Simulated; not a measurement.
# Run report: BSiNH$_{6}$F$_{2}$, geometry relaxation (part 2 of 2)

The same run, continued: BSiNH$_{6}$F$_{2}$; RHF/6-31G*. The run did not end well. It belongs to a series of runs on one base structure; here: end point B relaxed.

Geometry of the input (Å):
```
B  0.1508  0.5384  -0.3841
F  -0.1687  -0.2446  2.0013
N  1.3592  -0.0117  -0.8188
H  1.3996  -0.9156  -1.2382
H  2.2452  0.4305  -0.7230
F  -0.9591  -0.1506  -0.6609
Si 0.0257  2.3364  0.4475
H  0.7215  2.3410  1.7678
H  0.7043  3.3881  -0.3471
H  -1.3626  2.7684  0.7103
H  0.2052  0.5025  2.3776
```

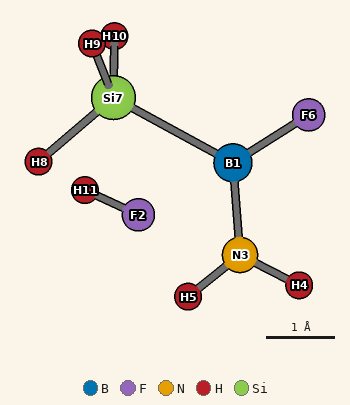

Figure 1. The geometry at step 28 of the log (ball-and-stick view, seen at a tilt; atoms are numbered from 1 in the order of the input).

```
Unfinished report: {"positions_ang":[[0.401692058556943,0.8711088838758115,-0.9679129545880277],[0.8822330502804492,-0.12332186300382633,2.60070082400573],[0.9307468897139601,-0.33533329428943404,-0.5253422416492076],[1.13031110452034,-1.0846877532520152,-1.1541553365308723],[1.147856407991544,-0.5263133914133492,0.42673557417183605],[0.14067741295107128,0.996462863959143,-2.273131302218324],[-0.009492810617575885,2.430049520541462,0.30052360762916175],[1.2120663599680028,2.9204533044425154,0.975431188269191],[-0.6587625507697515,3.571694172550211,-0.37559448973779935],[-0.9289295084468698,1.9840446379084848,1.3833405609165157],[0.07270158585188607,0.27874191868099696,2.741803569731796]],"unchecked":["starts","cluster_reference","orbital_swaps","neighbouring_geometries","increment"],"mean_field":{"relativity":"none","state":{"energy":{"ev":-15524.063696746667,"hartree":-570.498818267133},"converged":true,"gradient_ev":0.000013708943552636915,"stability":{"kind":"minimum","curvature_ev":37.95713182366427},"curvature_floor_ev":0.00030000000000000003,"spin_squared":1.4210854715202004e-14},"others":[],"fillings":{"estimated":0,"unestimated":0,"tried":0,"untried":0,"excluded_magnetic_sites":0},"n_dropped_functions":0,"n_trapped_functions":0,"passes":{"evaluations":4,"products":27},"factors":{"origin":"Cholesky decomposition","count":968,"bound_ev":0.0005400272055473916},"gradient_stop_ev":0.00009,"reference_kind":"stationary","symmetry":{"irreps":["A"],"axes":[[0.9974797745186221,0.03479118452457404,-0.06183585453162447],[-0.03632165693811361,0.9990566807904877,-0.023800962273906857],[0.06094945991187425,0.0259869591770756,0.9978025061549907]],"occupied":[{"A":25},{"A":25}]},"held":{"pivots":968,"left_out":2,"joined":0},"density_repulsion":{"missed_ev":0.00006255351503619579,"excess_ev":0.0,"most_excess_ev":0.000135,"are_drawn_again":false,"n_first_factors":968,"energy_change_ev":0.0,"n_dropped_ends":0}},"factors":{"origin":"Cholesky decomposition","count":968,"bound_ev":0.0005400272055473916},"n_frozen":0,"n_occupied":[25,25],"n_virtual":[66,66],"reference":{"ev":-15524.063696746667,"hartree":-570.498818267133},"total":{"ev":-15524.063696746667,"hartree":-570.498818267133},"forces_ev_per_angstrom":[[-0.037762088750226075,-0.06179439470586041,-0.028696400469464162],[-0.049679019973029884,0.019628685253861595,0.004721287040056889],[0.007046368666052351,-0.0021695548899764404,-0.04511782066192164],[-0.014802888630376874,0.023779788124419624,0.01176228173515888],[0.0017293342932998904,0.010450786725926453,0.034141376460479926],[0.029855930446786614,0.027876356322819703,0.009897582264774999],[0.006935791048450738,0.012656902761108164,0.049091950127207996],[0.009212599893877814,0.009196735276500308,-0.010990156612252165],[-0.002945227095927132,-0.010192503157187956,-0.02078208211894512],[0.001973191945604433,-0.017511343553850464,0.002816812665141275],[0.04843600815427176,-0.011921458158824437,-0.00684483043063513]],"charge_distribution":{"dipole_moment_e_ang":[-0.10853574008606812,-0.2561539023368754,0.2895854795009811],"mulliken_charges_e":[0.4952533293337975,-0.5036848664968439,-0.9211759241384669,0.37275406091204233,0.40688632419355797,-0.3621543446952966,0.42838301748570196,-0.13035421555626447,-0.12943338411869454,-0.19090331876066058,0.5344293218411702],"lowdin_charges_e":[-0.38919772646532813,-0.3184626981069645,-0.2980918016992842,0.2598678933735139,0.2529226983924099,0.08870522833904992,0.34569413867513354,-0.09038764715934855,-0.08890212245826778,-0.1186213095091806,0.3564733466183143]},"orbitals_path":"[file]","n_threads":1,"memory_gib":1.7045454550534487,"seconds":{"hamiltonian":1.496654677,"orbitals":0.0,"second_order":0.0,"solver_start":0.0,"cycles":0.0,"cycle":0.0,"perturbative":0.0,"full_ci_increment":0.0,"forces":0.0}}
this run last wrote the structure of step 49 to [file]
Error: geometry relaxation did not converge after 50 steps: max|allowed force component| = 6.18e-2 eV/Å (threshold 3.0e-2). Raise `relax.max_steps` over both its present limit and 50, loosen `relax.f_tol`, or start from a geometry closer to equilibrium. Where this run's directory can be resumed (`checkpoint.write`), a resume goes on for up to `relax.max_steps` more
```

Trajectory as extended XYZ (Å, eV, eV/Å), 10 of the 50 frames kept, from step=1 to step=50:
```
11
Properties=species:S:1:pos:R:3:forces:R:3 step=1 energy=-15523.78851
B     0.1508    0.5384   -0.3841    0.0726  -0.8767  -0.8523
F    -0.1687   -0.2446    2.0013    0.0088   0.0184   0.3484
N     1.3592   -0.0117   -0.8188    0.0360   0.0758   0.0521
H     1.3996   -0.9156   -1.2382    0.0009  -0.0185   0.0025
H     2.2452    0.4305   -0.7230   -0.0142  -0.0350   0.0045
F    -0.9591   -0.1506   -0.6609   -0.0148   0.0329   0.0260
Si    0.0257    2.3364    0.4475   -0.0457   1.1237   0.3003
H     0.7215    2.3410    1.7678   -0.0028  -0.0141   0.0019
H     0.7043    3.3881   -0.3471   -0.0287  -0.0179   0.0006
H    -1.3626    2.7684    0.7103    0.0016  -0.0257  -0.0170
H     0.2052    0.5025    2.3776   -0.0137  -0.2628   0.1329
11
Properties=species:S:1:pos:R:3:forces:R:3 step=6 energy=-15523.95104
B     0.1636    0.5797   -0.5601    0.0209   0.0301   0.0077
F    -0.2798   -0.3111    2.3978   -0.0601  -0.0509  -0.0483
N     1.3806   -0.0050   -0.9091   -0.0131  -0.0122   0.0084
H     1.4249   -0.9035   -1.3408   -0.0013   0.0035  -0.0089
H     2.2694    0.4036   -0.7318    0.0030   0.0006   0.0051
F    -0.9490   -0.0818   -0.8800   -0.0014   0.0026  -0.0058
Si    0.0278    2.4012    0.3734    0.0092  -0.0393   0.0268
H     0.7689    2.3822    1.6640   -0.0029  -0.0031  -0.0200
H     0.6447    3.4797   -0.4333   -0.0114   0.0128  -0.0144
H    -1.3690    2.7787    0.6694    0.0019  -0.0026  -0.0013
H     0.2391    0.2592    2.8829    0.0552   0.0585   0.0509
11
Properties=species:S:1:pos:R:3:forces:R:3 step=12 energy=-15523.96407
B     0.1860    0.6211   -0.6588   -0.0567  -0.1381  -0.0938
F    -0.3762   -0.2003    2.4539    0.1537   0.1183   0.1045
N     1.3936   -0.0541   -0.8524   -0.0224   0.0499   0.0382
H     1.4333   -0.9135   -1.3589    0.0174   0.0267   0.0098
H     2.2728    0.2459   -0.4896   -0.1573  -0.0369  -0.0402
F    -0.9111    0.0882   -1.2150    0.2129   0.0885   0.0924
Si    0.0355    2.3822    0.3701   -0.0040   0.0772   0.0524
H     1.0371    2.4257    1.4759   -0.0740  -0.0002  -0.0811
H     0.3249    3.5437   -0.5114   -0.0206  -0.0636   0.0624
H    -1.3072    2.5793    0.9631    0.0945  -0.0107  -0.0364
H     0.2323    0.2647    2.9556   -0.1434  -0.1111  -0.1081
11
Properties=species:S:1:pos:R:3:forces:R:3 step=17 energy=-15523.97060
B     0.1895    0.6421   -0.7161   -0.0175  -0.0138  -0.0074
F    -0.2703   -0.1934    2.4592    0.0624   0.0497   0.0890
N     1.3793   -0.0714   -0.8493    0.0143  -0.0048   0.0025
H     1.4311   -0.9172   -1.3762   -0.0045   0.0091   0.0002
H     2.2285    0.1764   -0.3946   -0.0295  -0.0069  -0.0061
F    -0.8836    0.1734   -1.3612    0.0397   0.0195   0.0151
Si    0.0371    2.3777    0.3555    0.0000   0.0033  -0.0038
H     1.0864    2.4428    1.4065   -0.0104   0.0022  -0.0128
H     0.2336    3.5596   -0.5180   -0.0020  -0.0054   0.0077
H    -1.2777    2.5203    1.0141    0.0100  -0.0045   0.0035
H     0.1673    0.2726    3.1125   -0.0624  -0.0485  -0.0880
11
Properties=species:S:1:pos:R:3:forces:R:3 step=23 energy=-15523.97668
B     0.1968    0.6522   -0.7516    0.0149   0.0340  -0.0658
F    -0.1460   -0.2228    2.5034    0.0457   0.0947   0.1006
N     1.3710   -0.0889   -0.8568    0.0016  -0.0197   0.0121
H     1.4231   -0.9181   -1.4093   -0.0003   0.0014   0.0041
H     2.1977    0.1087   -0.3408   -0.0146  -0.0041   0.0001
F    -0.8564    0.2421   -1.4655    0.0100   0.0022   0.0211
Si    0.0412    2.3625    0.3577   -0.0100  -0.0154   0.0144
H     1.1148    2.4352    1.3815    0.0001   0.0028  -0.0030
H     0.1742    3.5683   -0.4935   -0.0027  -0.0102  -0.0011
H    -1.2565    2.4513    1.0600   -0.0010   0.0035   0.0124
H     0.0614    0.3922    3.1474   -0.0435  -0.0892  -0.0947
11
Properties=species:S:1:pos:R:3:forces:R:3 step=28 energy=-15523.98730
B     0.2123    0.6799   -0.8087    0.0013   0.0001  -0.0011
F     0.0165   -0.2047    2.5513    0.0090   0.0812   0.0862
N     1.3526   -0.1171   -0.8473    0.0077  -0.0024  -0.0016
H     1.4090   -0.9321   -1.4201   -0.0017  -0.0006   0.0047
H     2.1405    0.0215   -0.2565   -0.0179  -0.0058  -0.0036
F    -0.8059    0.3429   -1.6070    0.0073   0.0067  -0.0044
Si    0.0462    2.3529    0.3539    0.0066   0.0086  -0.0031
H     1.1688    2.4572    1.3183   -0.0025   0.0027  -0.0067
H     0.0658    3.5802   -0.4764   -0.0060  -0.0070   0.0075
H    -1.2135    2.3629    1.1311    0.0028  -0.0043   0.0042
H    -0.0711    0.4393    3.1938   -0.0066  -0.0792  -0.0819
11
Properties=species:S:1:pos:R:3:forces:R:3 step=34 energy=-15524.00103
B     0.2369    0.7231   -0.8663    0.0069   0.0085  -0.0144
F     0.2626   -0.1644    2.6054   -0.0385   0.0724   0.0668
N     1.3046   -0.1651   -0.7955    0.0023  -0.0073   0.0082
H     1.3680   -0.9664   -1.3865   -0.0058  -0.0003   0.0005
H     2.0118   -0.1158   -0.0978   -0.0102   0.0015   0.0020
F    -0.6970    0.4985   -1.7973    0.0044   0.0060   0.0053
Si    0.0475    2.3605    0.3448   -0.0017  -0.0044   0.0037
H     1.2230    2.5283    1.2303    0.0002   0.0014  -0.0030
H    -0.0969    3.6011   -0.4503   -0.0033  -0.0043  -0.0003
H    -1.1500    2.2532    1.2131    0.0021  -0.0022   0.0015
H    -0.1896    0.4299    3.1325    0.0438  -0.0713  -0.0702
11
Properties=species:S:1:pos:R:3:forces:R:3 step=39 energy=-15524.00929
B     0.2555    0.7545   -0.8902    0.0081   0.0121  -0.0925
F     0.4480   -0.1380    2.6253    0.0053   0.0089   0.0003
N     1.2498   -0.2039   -0.7299   -0.0130  -0.0022   0.0237
H     1.3249   -0.9953   -1.3330   -0.0029   0.0008   0.0079
H     1.8776   -0.2164    0.0425   -0.0306  -0.0001  -0.0163
F    -0.5880    0.6118   -1.9207    0.0454   0.0003   0.0632
Si    0.0392    2.3756    0.3393   -0.0210   0.0066   0.0128
H     1.2322    2.5917    1.1875    0.0045  -0.0038   0.0024
H    -0.2022    3.6159   -0.4309   -0.0035  -0.0150  -0.0036
H    -1.1197    2.1929    1.2503    0.0051  -0.0015   0.0069
H    -0.1963    0.3942    2.9922    0.0028  -0.0061  -0.0048
11
Properties=species:S:1:pos:R:3:forces:R:3 step=45 energy=-15524.04100
B     0.3436    0.8558   -0.9548   -0.0034  -0.2032  -0.2157
F     0.9273   -0.0703    2.5945   -0.3360   0.0576   0.0404
N     0.9986   -0.2992   -0.5174   -0.1293   0.1757   0.0268
H     1.1612   -1.0708   -1.1305   -0.0041   0.0140   0.0551
H     1.3023   -0.4432    0.4274   -0.0921   0.0997  -0.3622
F    -0.0828    0.9076   -2.2333    0.2443  -0.0784   0.5124
Si   -0.0126    2.4437    0.2958   -0.0057   0.0244   0.0163
H     1.1869    2.7994    1.0859   -0.0102   0.0065  -0.0340
H    -0.4705    3.6487   -0.4294   -0.0029  -0.0296   0.0090
H    -1.0704    2.0851    1.2802    0.0118  -0.0079  -0.0157
H     0.0375    0.1260    2.7140    0.3277  -0.0588  -0.0323
11
Properties=species:S:1:pos:R:3:forces:R:3 step=50 energy=-15524.06047 accepted=F
B     0.4073    0.8722   -0.9699    0.1103  -0.0514  -0.1135
F     0.8553   -0.1547    2.5972   -0.6800   0.4829   0.1441
N     0.9061   -0.3490   -0.5292   -0.0098  -0.0251  -0.0197
H     1.1373   -1.0800   -1.1700   -0.0312   0.0380   0.0504
H     1.0797   -0.5682    0.4288   -0.0401   0.0646  -0.1057
F     0.2237    1.0366   -2.2880    0.0147  -0.0176   0.2001
Si   -0.0108    2.4204    0.3102   -0.0556   0.0101  -0.0109
H     1.2188    2.9577    0.9400   -0.0485  -0.0240  -0.0272
H    -0.7193    3.5325   -0.3612    0.0150  -0.0325   0.0472
H    -0.8826    1.9452    1.4242    0.0445   0.0358  -0.0229
H     0.1057    0.3701    2.7503    0.6808  -0.4809  -0.1420
```

What the run reported:

| quantity | value |
| --- | --- |
| outcome | not converged |
| hardware | 1 thread of Arm Neoverse V2, 24 GiB of memory available, shared host |
| wall time | 95 s |
| peak memory | 0.17 GiB |

The run did not converge: “geometry relaxation did not converge after 50 steps: max|allowed force component| = 6.18e-2 eV/Å (threshold 3.0e-2). Raise `relax.max_steps` over both its present limit and 50, loosen `relax.f_tol`, or start from a geometry closer to equilibrium …” Its last values aren't those of a finished run.
